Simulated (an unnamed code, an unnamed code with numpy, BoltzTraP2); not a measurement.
# GeBr2 (invented, CdI2 type): band edges, effective masses and transport, part 3 of 3

Aim: where do the bands of GeBr2 (invented, CdI2 type) have their extrema, how heavy are electrons and holes, and what Seebeck coefficient follows?

unnamed code; DFT LDA, scalar-relativistic, plane waves, PAW.

So far, gap on the ground-state mesh (eV): step 2 (a first look on a coarse mesh) 1.88; step 3 (rough relaxation) 1.88; step 4 (relaxing the structure) 1.85; step 5 (tighter thresholds) 1.85; step 7 (curvature at the band edges) 1.85. Also electron density-of-states mass at 300 K (m_e): step 8 (transport from the interpolated bands) 0.398.

### Step 9. The same bands in BoltzTraP2

A public code on the same bands checks the own sums.

This step: DFT LDA, scalar-relativistic, plane waves, PAW; rigid bands, constant relaxation time (BoltzTraP2 26.3.1).

On the command line:

```
btp2 -vv -n 2 interpolate -m 5 -e -0.1 -E 0.1 boltztrap.boltztrap
btp2 -vv -n 2 integrate interpolation.bt2 200:900:200
```

Numbers of over 12 decimals in the logs are rounded to 6 here.

The log of the run:

```text
[... loader messages cut ...]
INFO    │ successfully loaded a VASP calculation
INFO    │ Fermi energy: 0.194985
INFO    │ Number of independent second-order linear response tensors: 2
INFO    │ Nvalence (before BANDANA) = 28.0
INFO    │ BANDANA output
INFO    │ 8 -0.019236 0.097145 True
INFO    │ 9 -0.000262004 0.097145 True
INFO    │ 10 0.015994 0.097755 True
INFO    │ 11 0.057641 0.108031 True
INFO    │ 12 0.064700 0.112897 True
INFO    │ 13 0.109681 0.160907 True
INFO    │ 14 0.229063 0.324710 True
INFO    │ 15 0.272219 0.324710 True
INFO    │ 16 0.277671 0.343023 True
INFO    │ Nvalence (after BANDANA chops off low and high lying bands) = 12.0
INFO    │ there are 330 irreducible k points in the input
INFO    │ 1650 irreducible k points have been requested
INFO    │ 12 unique rotations
INFO    │ 19800 total k points in the sphere
INFO    │ 1763 irreducible k points have been generated
INFO    │ the interpolation took 0.287 s
INFO    │ about to save the results to <dir>
INFO    │ saving the results took 0.0706 s
INFO    │ successfully loaded a BT2 calculation
INFO    │ Fermi energy: 0.194985
INFO    │ sucessfully loaded interpolation.bt2
INFO    │ rebuilding the bands took 0.379 s
INFO    │ computing the DOS took 0.198 s
INFO    │ smoothing the DOS took 0.000827 s
INFO    │ Temperatures: [200. 400. 600. 800.]
INFO    │ Fermi level from DFT: 0.194985
INFO    │ Refined Fermi level: 0.194978
INFO    │ Intrinsic chemical potential for each T: [0.19497768 0.19497768 0.19497768 0.19497768]
INFO    │ Chemical potentials: [0.00411444 0.00443096 0.00474749 0.00506401 0.00538053 0.00569706
INFO    │  ...
INFO    │ computing the FD moments took 0.438 s
INFO    │ trace output file: interpolation.trace
INFO    │ conductivity/seebeck output file: interpolation.condtens
INFO    │ Hall coefficient output file: interpolation.halltens
INFO    │ JSON output file: interpolation.btj
```

The job ended after 4.8 s (2 threads of Arm Neoverse V2, shared host; peak memory 0.5 GiB).

Resolved: 1.6 or more steps of the interpolation mesh to the thermal or Fermi wavevector, and some 400 points in the thermal shell; interpolated between the rows of .condtens and .halltens to the stated doping; y agrees with x. Transport, by row, the first 40 of 48 rows:

| T (K) | doping (cm^-3, + holes) | mu - E_VBM (eV) | S x (uV/K) | S z (uV/K) | sigma/tau x (1/(Ω m s)) | sigma/tau z (1/(Ω m s)) | kappa_e/tau x (W/(m K s)) | kappa_e/tau z (W/(m K s)) | R_H xyz, B along z (cm³/C) | resolved by the mesh |
| --- | --- | --- | --- | --- | --- | --- | --- | --- | --- | --- |
| 200 | -1.00e21 | 2.419 | -22 | -30.2 | 6.45e19 | 4.41e18 | 2.67e14 | 2.63e13 | -0.00447 | no |
| 200 | -3.00e20 | 2.173 | -34.5 | -8.4 | 2.77e19 | 3.23e18 | 1.03e14 | 1.51e13 | -0.0175 | no |
| 200 | -1.00e20 | 2.033 | -74.1 | -36.5 | 9.65e18 | 1.71e18 | 4.22e13 | 8.61e12 | -0.0607 | no |
| 200 | -3.00e19 | 1.937 | -94.4 | -74.4 | 3.42e18 | 6.49e17 | 1.17e13 | 2.99e12 | -0.193 | no |
| 200 | -1.00e19 | 1.889 | -131.8 | -139.9 | 1.05e18 | 2.40e17 | 5.37e12 | 8.73e11 | -0.662 | no |
| 200 | -1.00e18 | 1.835 | -315.1 | -325.2 | 1.22e17 | 2.43e16 | 3.85e11 | 8.65e10 | -5.8 | no |
| 200 | 1.00e18 | 0.0667 | 659.6 | 570.8 | 1.82e16 | 3.91e16 | 8.60e10 | 1.81e11 | 6.89 | yes |
| 200 | 1.00e19 | 0.0261 | 461.7 | 377.7 | 1.86e17 | 3.85e17 | 8.68e11 | 1.75e12 | 0.68 | yes |
| 200 | 3.00e19 | 0.0055 | 368 | 291.7 | 5.82e17 | 1.13e18 | 2.63e12 | 4.99e12 | 0.222 | yes |
| 200 | 1.00e20 | -0.0201 | 267 | 205.9 | 2.14e18 | 3.57e18 | 8.91e12 | 1.53e13 | 0.063 | no |
| 200 | 3.00e20 | -0.0493 | 176.5 | 142.3 | 7.26e18 | 9.62e18 | 2.84e13 | 3.96e13 | 0.0191 | no |
| 200 | 1.00e21 | -0.0977 | 90.2 | 71 | 2.60e19 | 2.78e19 | 1.14e14 | 1.20e14 | 0.00478 | no |
| 400 | -1.00e21 | 2.41 | -29.3 | -75.2 | 5.98e19 | 5.17e18 | 5.92e14 | 7.65e13 | -0.00454 | yes |
| 400 | -3.00e20 | 2.165 | -52.7 | -20.5 | 2.45e19 | 3.08e18 | 2.21e14 | 2.67e13 | -0.0193 | no |
| 400 | -1.00e20 | 2.023 | -87.7 | -66.3 | 9.41e18 | 1.65e18 | 8.41e13 | 1.36e13 | -0.0612 | no |
| 400 | -3.00e19 | 1.923 | -145.8 | -133.6 | 3.08e18 | 6.07e17 | 2.52e13 | 4.56e12 | -0.207 | no |
| 400 | -1.00e19 | 1.865 | -224.5 | -214.2 | 1.05e18 | 2.17e17 | 8.43e12 | 1.51e12 | -0.628 | no |
| 400 | -1.00e18 | 1.776 | -412.4 | -406.8 | 1.08e17 | 2.23e16 | 8.37e11 | 1.48e11 | -6.21 | no |
| 400 | 1.00e18 | 0.1843 | 740.7 | 693.7 | 2.39e16 | 3.05e16 | 1.77e11 | 2.13e11 | 4.89 | yes |
| 400 | 1.00e19 | 0.1046 | 542.3 | 495.9 | 2.39e17 | 3.04e17 | 1.78e12 | 2.13e12 | 0.488 | yes |
| 400 | 3.00e19 | 0.066 | 447.8 | 402.5 | 7.21e17 | 9.07e17 | 5.37e12 | 6.33e12 | 0.162 | yes |
| 400 | 1.00e20 | 0.022 | 344.4 | 302.6 | 2.44e18 | 2.97e18 | 1.82e13 | 2.06e13 | 0.0475 | yes |
| 400 | 3.00e20 | -0.0226 | 251.2 | 216.1 | 7.52e18 | 8.52e18 | 5.64e13 | 5.93e13 | 0.015 | yes |
| 400 | 1.00e21 | -0.085 | 155.8 | 129.6 | 2.58e19 | 2.56e19 | 2.04e14 | 1.87e14 | 0.00372 | yes |
| 600 | -1.00e21 | 2.399 | -43.7 | -113 | 5.89e19 | 6.14e18 | 8.85e14 | 1.43e14 | -0.00447 | yes |
| 600 | -3.00e20 | 2.155 | -74.8 | -40 | 2.37e19 | 2.92e18 | 3.22e14 | 4.02e13 | -0.0194 | yes |
| 600 | -1.00e20 | 2.009 | -121.6 | -94.2 | 9.10e18 | 1.52e18 | 1.19e14 | 1.65e13 | -0.0612 | no |
| 600 | -3.00e19 | 1.9 | -196.4 | -175.4 | 2.93e18 | 5.47e17 | 3.62e13 | 5.47e12 | -0.208 | yes |
| 600 | -1.00e19 | 1.827 | -280.7 | -262.1 | 1.00e18 | 1.94e17 | 1.20e13 | 1.85e12 | -0.625 | yes |
| 600 | -1.00e18 | 1.701 | -473.7 | -456.9 | 1.02e17 | 1.99e16 | 1.20e12 | 1.85e11 | -6.25 | yes |
| 600 | 1.00e18 | 0.3185 | 786.2 | 749.1 | 2.48e16 | 2.61e16 | 2.49e11 | 2.38e11 | 3.5 | yes |
| 600 | 1.00e19 | 0.1992 | 587.9 | 550.9 | 2.48e17 | 2.61e17 | 2.50e12 | 2.38e12 | 0.349 | yes |
| 600 | 3.00e19 | 0.1419 | 493.3 | 456.7 | 7.46e17 | 7.79e17 | 7.52e12 | 7.12e12 | 0.116 | yes |
| 600 | 1.00e20 | 0.0778 | 389.9 | 354.3 | 2.50e18 | 2.57e18 | 2.52e13 | 2.36e13 | 0.0341 | yes |
| 600 | 3.00e20 | 0.0159 | 296.2 | 263.1 | 7.54e18 | 7.51e18 | 7.65e13 | 6.94e13 | 0.0108 | yes |
| 600 | 1.00e21 | -0.0632 | 196.9 | 168.7 | 2.53e19 | 2.32e19 | 2.61e14 | 2.22e14 | 0.0026 | yes |
| 800 | -1.00e21 | 2.385 | -60.1 | -142.3 | 5.80e19 | 7.12e18 | 1.14e15 | 2.19e14 | -0.0044 | yes |
| 800 | -3.00e20 | 2.142 | -97.5 | -71.7 | 2.30e19 | 2.81e18 | 4.08e14 | 6.41e13 | -0.0193 | yes |
| 800 | -1.00e20 | 1.988 | -154.1 | -123 | 8.73e18 | 1.37e18 | 1.48e14 | 2.11e13 | -0.061 | no |
| 800 | -3.00e19 | 1.868 | -237.2 | -209.4 | 2.79e18 | 4.86e17 | 4.55e13 | 6.50e12 | -0.207 | yes |

Where its mesh resolves the carriers it lies within 2 µV/K of the own sums, in the mean over directions.

### Step 10. Transport again, with the gap or the interpolation changed

Another number of star functions tests whether the interpolation has settled.

This step: DFT LDA, scalar-relativistic, plane waves, PAW (unnamed code with numpy post-processing).

Numbers from this step:

```yaml
electron_density_of_states_mass_at_300_k: 0.401 m_e, all valleys; rough where light
```

Mean of the diagonal. The Seebeck coefficient by n-type doping:

| n-type doping (cm^-3) | 300 K (μV/K) | 600 K (μV/K) | 900 K (μV/K) |
| --- | --- | --- | --- |
| 1.0e17 | -570 | -667 | -728 |
| 1.0e18 | -373 | -469 | -530 |
| 3.0e18 | -281 | -375 | -436 |
| 1.0e19 | -187 | -275 | -334 |
| 3.0e19 | - | -190 | -245 |
| 1.0e20 | -59.2 | -112 | -159 |
| 3.0e20 | -31.3 | -63.1 | -103 |
| 1.0e21 | -30.6 | -66.8 | -97.2 |

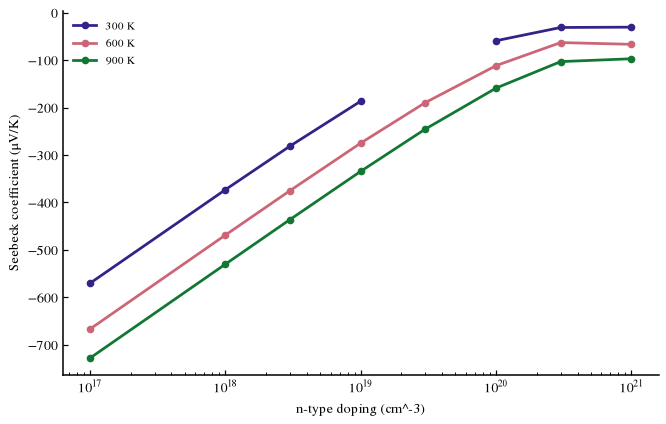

Seebeck coefficient, plotted against n-type doping.

Mean of the diagonal. Table of Seebeck coefficient by p-type doping:

| p-type doping (cm^-3) | 300 K (μV/K) | 600 K (μV/K) | 900 K (μV/K) |
| --- | --- | --- | --- |
| 1.0e17 | 886 | 972 | 1012 |
| 1.0e18 | 688 | 774 | 815 |
| 3.0e18 | 593 | 679 | 720 |
| 1.0e19 | 490 | 576 | 617 |
| 3.0e19 | 396 | 481 | 522 |
| 1.0e20 | 296 | 378 | 418 |
| 3.0e20 | 207 | 285 | 324 |
| 1.0e21 | 119 | 187 | 223 |

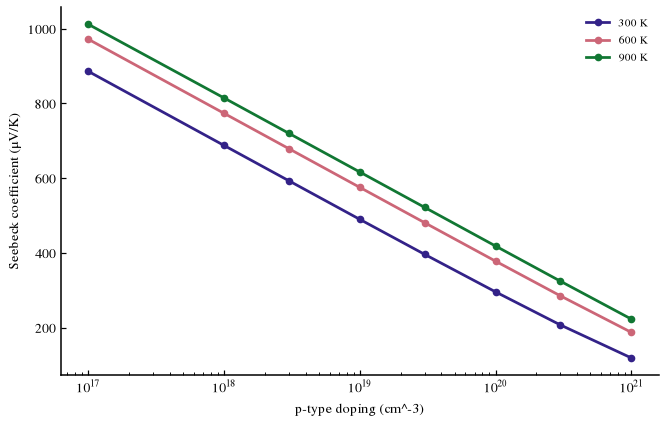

Seebeck coefficient against p-type doping.

Settings: bands on 18×18×10 points, 764 star functions (2 a point), sums on 72×72×40; no shift of the gap.

For p-type 1e18 cm⁻³ at 900 K the Seebeck coefficient goes from 815 to 815 µV/K.

### Step 11. What came out

```
gap                                                      : 1.855 eV, direct
valence-band maximum                                     : A
conduction-band minimum                                  : A
electron masses (mₑ)                                     : 0.234, 0.234, 0.975
hole masses (mₑ)                                         : 0.491, 4.23, 4.23
Seebeck coefficient at 300 K, n-type 1e19 cm⁻³ (x, y, z) : -190, -190, -182 µV/K
Seebeck coefficient at 300 K, p-type 1e19 cm⁻³ (x, y, z) : 510, 510, 451 µV/K
```

GeBr2 (invented, CdI2 type) has a direct gap of 1.85 eV at this level, from A to A, with conductivity masses of 0.31 mₑ (from the curvature) for electrons and 1.2 mₑ for holes. The conduction valley is strongly anisotropic: its heaviest mass is 4.2 times its lightest. At 1e20 cm⁻³ and 300 K the power factor over τ is larger for holes, by a factor of 8.5; equal relaxation times are assumed, which favours heavy bands. BoltzTraP2 and the finer own interpolation differ by 0 µV/K in the median over 11 shared points, 1 at most. Between 1e17 and 1e18 cm⁻³ the Seebeck coefficient of holes falls by 198 µV/K, the (k/e) ln 10 = 198 µV/K a decade of a non-degenerate gas. Semilocal functionals usually give gaps that are too small, and light masses that are too light along with them. Spin–orbit coupling is left out, which can shift and split bands of the heavier elements. The structure was built on a prototype and is not known to exist; its stability against other structures was not tested. If the crystal is layered, the relaxed spacing and all that follows from it lack the dispersion forces that bind the layers.

[Launcher and loader lines and one remark on files are left out of these logs.]

[Logs are printed without paths, hosts, clocks, repeated set-up lines and the standing remarks that a program may print on its own settings, such as how far it seeks lower states.]

[Hosts, paths, dates, database ids (printed as entryN), source tags and the programs' standing remarks are cut or masked in the printed files.]
